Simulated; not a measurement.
# Calculations on Si3N2H9O and related structures

## 1. Relaxation

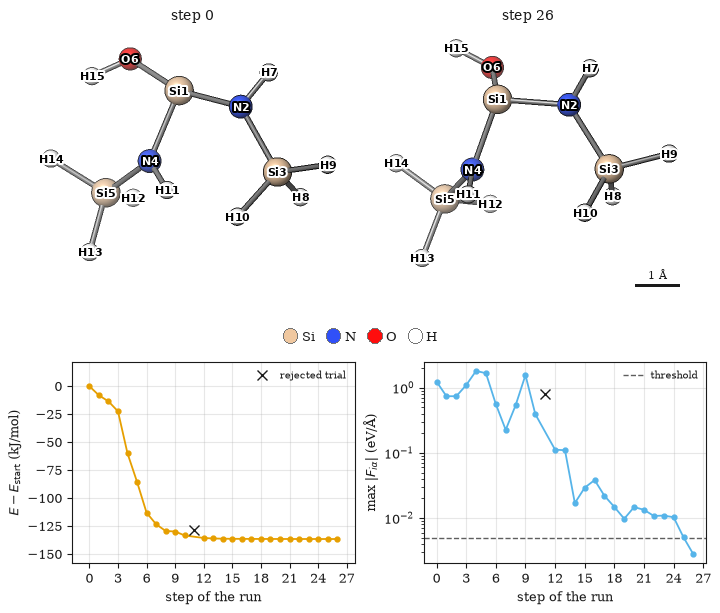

First and last geometry of a relaxation of Si$_{3}$N$_{2}$H$_{9}$O (multiplicity 2), with the history of the run. Style: ball-and-stick. Shown at a tilt.

All numbers below come from an electronic-structure code, UKS PBE0-D4/def2-TZVP.

The input:
```yaml
crystal:
  periodic: [false, false, false]
  atoms:
    - {symbol: Si, position_ang: [0.862752, -0.211687, 0.550234]}
    - {symbol: N, position_ang: [1.305117, -0.412176, -1.212222]}
    - {symbol: Si, position_ang: [0.801656, 0.567208, -2.542198]}
    - {symbol: N, position_ang: [-0.716802, 0.496510, 0.276424]}
    - {symbol: Si, position_ang: [-1.612389, 1.520036, 1.334510]}
    - {symbol: O, position_ang: [0.860351, -0.149597, 2.256957]}
    - {symbol: H, position_ang: [2.282534, -0.666521, -1.292298]}
    - {symbol: H, position_ang: [1.067533, 2.027395, -2.393250]}
    - {symbol: H, position_ang: [1.475175, 0.111170, -3.789923]}
    - {symbol: H, position_ang: [-0.673304, 0.426723, -2.732532]}
    - {symbol: H, position_ang: [-1.060021, 0.497844, -0.675088]}
    - {symbol: H, position_ang: [-0.940330, 2.804862, 1.665157]}
    - {symbol: H, position_ang: [-2.920092, 1.814447, 0.689044]}
    - {symbol: H, position_ang: [-1.885173, 0.829586, 2.631971]}
    - {symbol: H, position_ang: [0.011620, -0.123420, 2.719687]}
basis:
  gaussian: {orbitals: def2-TZVP}
magnetization: {spin_polarized: true, initial_magnetization: 1}
hamiltonian: {xc: pbe0, dispersion: d4}
relax: {f_tol: 0.005, max_steps: 200}
```

Launched with:
```bash
dft run in.yaml --threads 4 --pin off --events-out ev --progress --plain --max-ram 66560MiB --backend cuda --devices 0, --max-vram 37GiB
```

What do the curves and the structures tell?

Answer. It converged. The largest moves after the best rigid fit, 0.93 Å, are those of H11 and H15. By element the largest moves are H 0.93 Å, Si 0.66 Å, O 0.66 Å, N 0.45 Å. Some distances before and after: Si1–N2 1.828 → 1.713 Å, Si1–O6 1.708 → 1.654 Å, Si1–N4 1.753 → 1.723 Å, N4–Si5 1.723 → 1.735 Å. Bond angles that change, for instance: N2–Si1–O6 165.4° → 110.3°, N2–Si1–N4 96.4° → 106.5°, Si1–N2–H7 109.7° → 118.3°. The energy falls by 136.5 kJ/mol in 25 accepted moves (26 points after the start). The largest force component goes from 1.2 to 0.0028 eV/Å. The line search rejected the trial step at point 11 of the run, counted from 0.

## 2. Relaxation

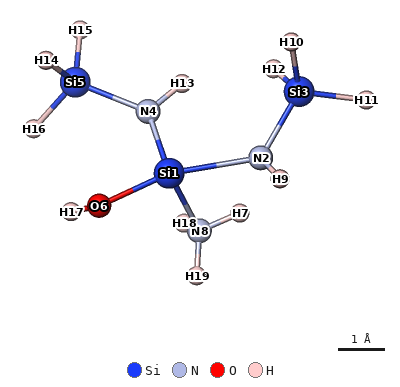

Starting structure of Si3N3H12O (multiplicity 2) (started from a transition state, displaced along its imaginary mode). The picture is a ball-and-stick view, seen face on.

Computed with an electronic-structure code, UKS PBE0-D4/def2-TZVP.

The input:
```yaml
crystal:
  periodic: [false, false, false]
  atoms:
    - {symbol: Si, position_ang: [0.836551, -0.093443, 0.743777]}
    - {symbol: N, position_ang: [1.383293, -0.447268, -1.181938]}
    - {symbol: Si, position_ang: [0.791174, 0.282234, -2.624844]}
    - {symbol: N, position_ang: [-0.684304, 0.662387, 0.382687]}
    - {symbol: Si, position_ang: [-1.684658, 1.557354, 1.472907]}
    - {symbol: O, position_ang: [0.758908, -0.092707, 2.444600]}
    - {symbol: H, position_ang: [0.737940, -1.843349, -0.454830]}
    - {symbol: N, position_ang: [0.414252, -1.980898, 0.463400]}
    - {symbol: H, position_ang: [2.396528, -0.550809, -1.208450]}
    - {symbol: H, position_ang: [1.170242, 1.715183, -2.764804]}
    - {symbol: H, position_ang: [1.211961, -0.415514, -3.882137]}
    - {symbol: H, position_ang: [-0.705083, 0.215512, -2.582657]}
    - {symbol: H, position_ang: [-0.910433, 0.784566, -0.593737]}
    - {symbol: H, position_ang: [-1.031821, 2.759292, 2.055505]}
    - {symbol: H, position_ang: [-2.887745, 1.989207, 0.711126]}
    - {symbol: H, position_ang: [-2.137677, 0.703537, 2.610168]}
    - {symbol: H, position_ang: [-0.051390, -0.384275, 2.907256]}
    - {symbol: H, position_ang: [-0.572411, -2.209471, 0.517354]}
    - {symbol: H, position_ang: [0.964773, -2.651538, 0.984821]}
basis:
  gaussian: {orbitals: def2-TZVP}
magnetization: {spin_polarized: true, initial_magnetization: 1}
hamiltonian: {xc: pbe0, dispersion: d4}
relax: {f_tol: 0.005, max_steps: 200}
```

Run as
```bash
dft run in.yaml --threads 4 --pin off --events-out ev --progress --plain --max-ram 66560MiB --backend cuda --devices 0, --max-vram 37GiB
```

> Where does the relaxation end?

The largest move after the best rigid fit is that of H7, 0.77 Å. Largest moves by element: H 0.77 Å, Si 0.30 Å, N 0.23 Å, O 0.22 Å. Some distances before and after: Si1–N2 2.033 → 1.828 Å, Si1–N8 1.954 → 1.993 Å, H7–N8 0.983 → 1.016 Å, Si1–N4 1.736 → 1.753 Å. Among the angles between lasting bonds that change: Si1–N8–H7 85.9° → 109.1°, N2–Si1–N8 75.8° → 89.3°, O6–Si1–N8 97.7° → 90.0°. Among other motions, groups turn about Si1–O6 by about 30°. The energy falls by 44.2 kJ/mol in 17 accepted moves (18 points after the start). Largest force component: 2.9 eV/Å at the start, 0.0031 eV/Å at the end. The line search rejected the trial step at point 4 of the run, counted from 0.

Final geometry:

```xyz
19

Si    0.8643   -0.2094    0.5487
N     1.3034   -0.4109   -1.2145
Si    0.7952    0.5661   -2.5445
N    -0.7172    0.4954    0.2774
Si   -1.6126    1.5183    1.3363
O     0.8653   -0.1455    2.2553
H     0.4162   -2.5296   -0.3153
N     0.3623   -2.1373    0.6201
H     2.2812   -0.6634   -1.2964
H     1.0585    2.0270   -2.3976
H     1.4671    0.1101   -3.7931
H    -0.6798    0.4225   -2.7316
H    -1.0624    0.4950   -0.6734
H    -0.9424    2.8048    1.6642
H    -2.9222    1.8094    0.6932
H    -1.8813    0.8286    2.6350
H     0.0175   -0.1205    2.7198
H    -0.5907   -2.2178    0.9676
H     0.9777   -2.6427    1.2490
```

The end point in the same view:

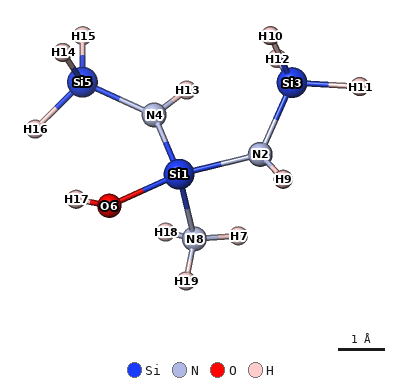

## 3. Reaction

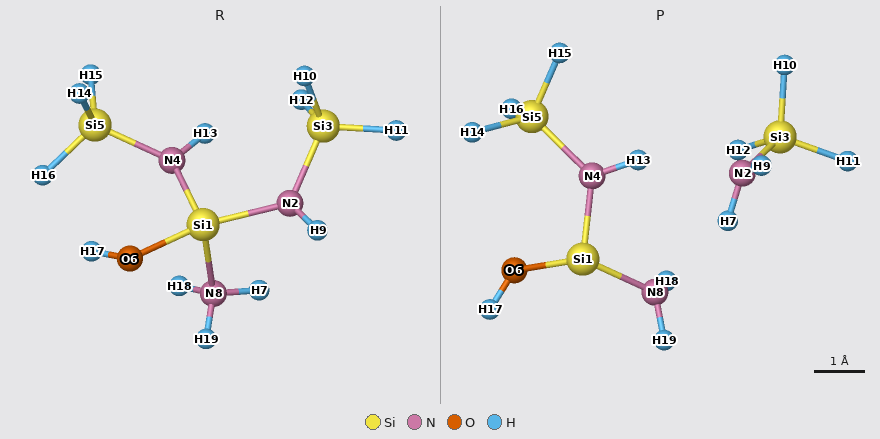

Reactant (R) and product (P) of one elementary step of Si₃N₃H₁₂O (multiplicity 2). The picture is a ball-and-stick view, seen face on.

Stationary points at PBE0-D4/def2-TZVP, single-point energies with CAM-B3LYP-D4, wB97X-V, wB97M-V, BHLYP-D4 (def2-TZVPP where no basis is named). The energies are electronic, without zero-point or thermal terms, and both ends are the relaxed geometries reached downhill from the saddle, with any fragments still in contact.

R:
```xyz
19

Si    0.8640   -0.2100    0.5488
N     1.3038   -0.4101   -1.2143
Si    0.7965    0.5681   -2.5436
N    -0.7172    0.4953    0.2775
Si   -1.6129    1.5174    1.3369
O     0.8643   -0.1476    2.2556
H     0.4158   -2.5294   -0.3173
N     0.3616   -2.1379    0.6184
H     2.2816   -0.6627   -1.2959
H     1.0600    2.0288   -2.3954
H     1.4687    0.1130   -3.7924
H    -0.6786    0.4250   -2.7315
H    -1.0620    0.4958   -0.6734
H    -0.9426    2.8035    1.6662
H    -2.9222    1.8094    0.6935
H    -1.8823    0.8268    2.6349
H     0.0163   -0.1229    2.7197
H    -0.5915   -2.2185    0.9654
H     0.9766   -2.6440    1.2471
```

P:
```xyz
19

Si    0.3578   -0.6287    1.8350
N     1.4150    0.1783   -1.6224
Si    0.3614   -0.1288   -2.9546
N    -0.2317    0.6915    0.9337
Si   -1.3990    1.8726    1.4141
O    -0.8665   -0.9176    2.9139
H     1.5729   -0.5908   -0.9769
N     0.7421   -1.8802    0.6987
H     2.2693    0.6878   -1.7902
H     0.0362    1.1664   -3.6052
H     0.8998   -1.0397   -4.0080
H    -0.8707   -0.7519   -2.4046
H     0.2381    0.8347    0.0406
H    -1.1563    2.3379    2.8049
H    -1.2744    3.0290    0.4865
H    -2.7945    1.3635    1.3406
H    -0.6245   -1.3411    3.7382
H    -0.0223   -2.2566    0.1492
H     1.3474   -2.6264    1.0065
```

Question: Predict the saddle point between them and the barrier.

Answer: Counted by bonded pieces, R holds Si₃H₁₂N₃O and P holds SiH₅N + Si₂H₇N₂O. From R over the saddle to P, a bond forms: N2–H7 (2.47 → 1.35 → 1.02 Å). Bonds break: Si1–N2 (1.83 → 2.13 → 3.70 Å), H7–N8 (1.02 → 1.24 → 2.27 Å). Bonds that stay but change much: Si1–N8 (1.99 → 1.88 → 1.73 Å). The saddle has one imaginary mode, 1248i cm⁻¹. With CAM-B3LYP-D4 the barrier is 60.0 kJ/mol from R and 128.0 kJ/mol from P, and P lies 68.0 kJ/mol below R.

| level | barrier from R (kJ/mol) | barrier from P (kJ/mol) | P less R (kJ/mol) |
| --- | --- | --- | --- |
| CAM-B3LYP-D4 | 60.0 | 128.0 | −68.0 |
| wB97X-V | 62.4 | 123.0 | −60.6 |
| wB97M-V | 66.0 | 118.4 | −52.3 |
| BHLYP-D4 | 69.2 | 140.1 | −70.9 |

Saddle geometry:

```xyz
19

Si    0.7893   -0.1536    0.8079
N     1.3608   -0.5253   -1.2113
Si    0.7766    0.2543   -2.6416
N    -0.6825    0.6620    0.3868
Si   -1.6821    1.5558    1.4768
O     0.7422   -0.0611    2.4866
H     0.8407   -1.6270   -0.6355
N     0.4122   -1.9697    0.4813
H     2.3740   -0.5838   -1.1943
H     1.1843    1.6841   -2.7342
H     1.2190   -0.4250   -3.8918
H    -0.7133    0.2083   -2.5979
H    -0.9181    0.7654   -0.5892
H    -1.0207    2.7484    2.0681
H    -2.8792    2.0016    0.7136
H    -2.1444    0.6975    2.6065
H    -0.0513   -0.3685    2.9375
H    -0.5698   -2.2155    0.5377
H     0.9624   -2.6478    0.9933
```

The saddle point in the same view, with dashed sticks for the bonds that form or break:

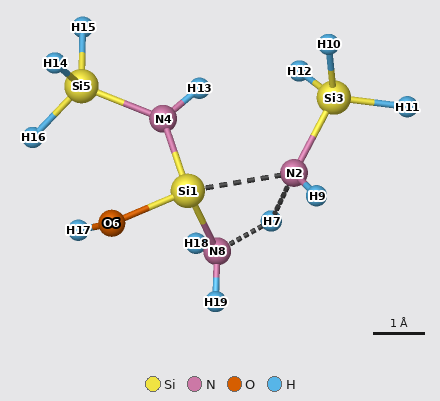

## 4. Reaction

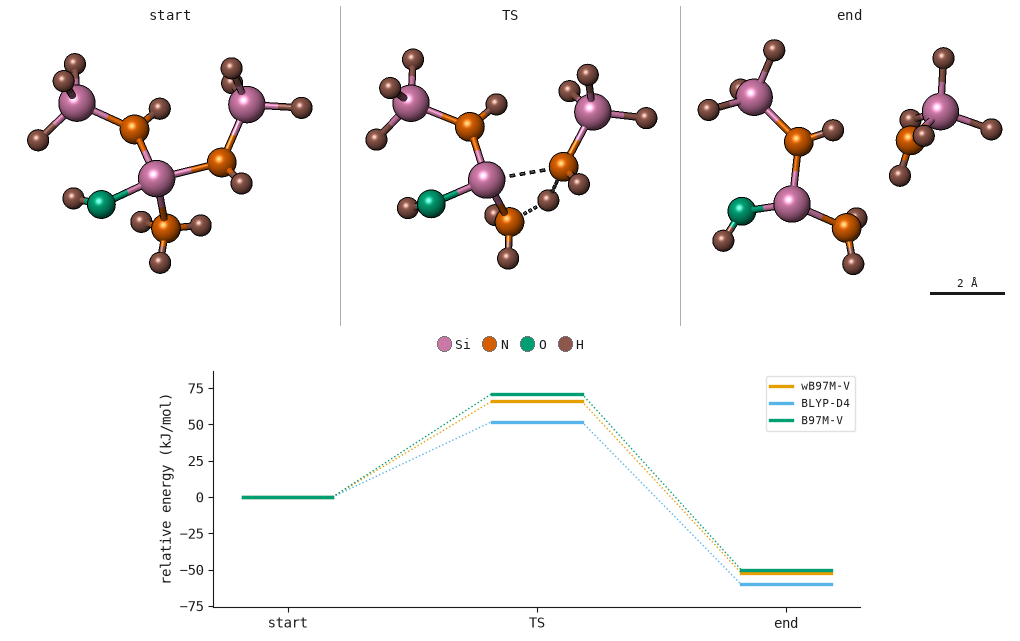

A reaction step of Si₃N₃H₁₂O (multiplicity 2), with its energy diagram. A ball-and-stick model, seen face on. Dashed sticks mark bonds that form or break.

Stationary points at PBE0-D4/def2-TZVP, single-point energies with wB97M-V, BLYP-D4, B97M-V (def2-TZVPP where no basis is named). The energies are electronic, without zero-point or thermal terms, and both ends are the relaxed geometries reached downhill from the saddle, with any fragments still in contact.

What happens, and what does it cost?

Answer. Counted by bonded pieces, the start holds Si₃H₁₂N₃O and the end holds SiH₅N + Si₂H₇N₂O. From the start over the saddle to the end, a bond forms: H–N (2.47 → 1.35 → 1.02 Å). Bonds break: N–Si (1.83 → 2.13 → 3.70 Å), H–N (1.02 → 1.24 → 2.27 Å). Bonds that stay but change much: N–Si (1.99 → 1.88 → 1.73 Å). The saddle has one imaginary mode, 1248i cm⁻¹. With wB97M-V the barrier is 66.0 kJ/mol from the start and 118.4 kJ/mol from the end, and the end lies 52.3 kJ/mol below the start.

```
  level  barrier from the start (kJ/mol)  barrier from the end (kJ/mol)  the end less the start (kJ/mol)
wB97M-V                             66.0                          118.4                            −52.3
BLYP-D4                             51.9                          112.0                            −60.1
 B97M-V                             71.2                          121.3                            −50.1
```

Run times: 22 timed runs behind this (inputs of 15 to 19 atoms) took 3.1 s to 4.6 min of wall time each (median 7.5 s), on one NVIDIA H100 GPU, with 4 threads of AMD EPYC 7R13. Of these: BLYP-D4/def2-TZVPP (3 runs), 4.8 to 7.5 s each; wB97M-V/def2-TZVPP (3 runs), 5.5 to 14 s each; BHLYP-D4/def2-TZVPP (3 runs), 3.1 to 9.5 s each; B97M-V/def2-TZVPP (3 runs), 7.5 to 13 s each; PBE0-D4/def2-TZVP, 53 s; PBE0-D4/def2-TZVP vibrational analysis (2 runs), 3.2 to 4.6 min each. The times give a sense of scale, and aren't a controlled comparison. The hosts and some GPUs were shared with other jobs. The program was a development build.
